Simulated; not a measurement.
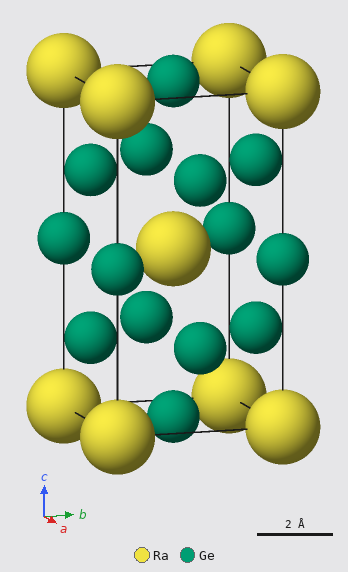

This is the input geometry for a relaxation of solid RaGe3 (built on the TiAl3 type) (coarse preliminary run). Style: spheres-only. Shown: the conventional cell (2 times the calculation's cell), slightly off an axis. Lengths and directions refer to the drawn axes.

Case: volume 25.347 Å^3/atom.

All numbers below come from DFT PBEsol, scalar-relativistic, plane waves, PAW.

The input:
```yaml
crystal:
  lattice:
    - [-2.3448722981, 2.3448722981, 4.6099074619]
    - [2.3448722981, -2.3448722981, 4.6099074619]
    - [2.3448722981, 2.3448722981, -4.6099074619]
  atoms:
    - { symbol: Ra, position: [0.0, 0.0, 0.0] }
    - { symbol: Ge, position: [0.5, 0.5, 0.0] }
    - { symbol: Ge, position: [0.75, 0.25, 0.5] }
    - { symbol: Ge, position: [0.25, 0.75, 0.5] }
basis:
  ecutwfc: 600
  ecutrho_ratio: 5
kpoints:
  mp_grid: { grid: [6, 6, 6] }
hamiltonian:
  xc: pbesol
scf:
  occupations: { method: gaussian, width: 0.05 }
output:
  forces: true
  stress: true
  eigenvalues: true
relax:
  f_tol: 0.01
  max_steps: 40
  cell: { stress_tol: 0.1, fix: [volume] }
```

Where does the relaxation end?

The energy falls by 0.3 meV per atom in 2 accepted moves (3 points after the start). All forces vanish by symmetry, so only the cell relaxes. Pressure: 0.01 GPa at the start and −0.01 GPa at the end. The SCF was repeated once at an unchanged geometry on a basis and grid sized afresh for the cell, which shifted the energy by less than 0.05 meV per atom at most. The atoms keep their places relative to the cell (all moves are under 0.005 Å). The drawn cell changes at constant volume: a = b 4.690 → 4.719 Å (+0.6 %), c 9.220 → 9.106 Å (−1.2 %). Among the contacts that change: Ra1–Ge2 3.316 → 3.337 Å, Ra1–Ge3 3.288 → 3.279 Å. The space group stays I4/mmm (No. 139).

The structure at the end:

```
Ra Ge
1.0
    -2.35942    2.35942    4.55324
     2.35942   -2.35942    4.55324
     2.35942    2.35942   -4.55324
Ra Ge
1 3
Cartesian
  4.7188 0.0000 0.0000
  2.3594 2.3594 0.0000
  0.0000 2.3594 2.2766
  2.3594 0.0000 2.2766
```

After the run, drawn alike:

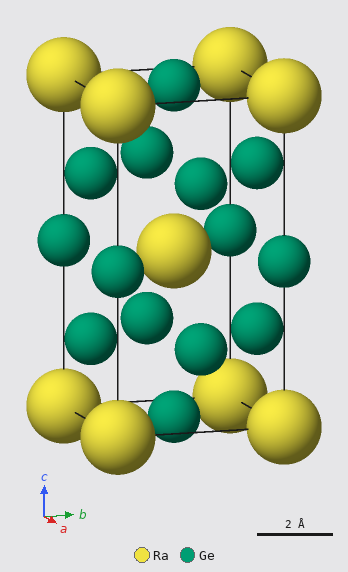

Cost: the PBEsol fixed-volume relaxation behind this (4 atoms in its input) took 11 s on 4 threads (processor not recorded). The program was a development build.
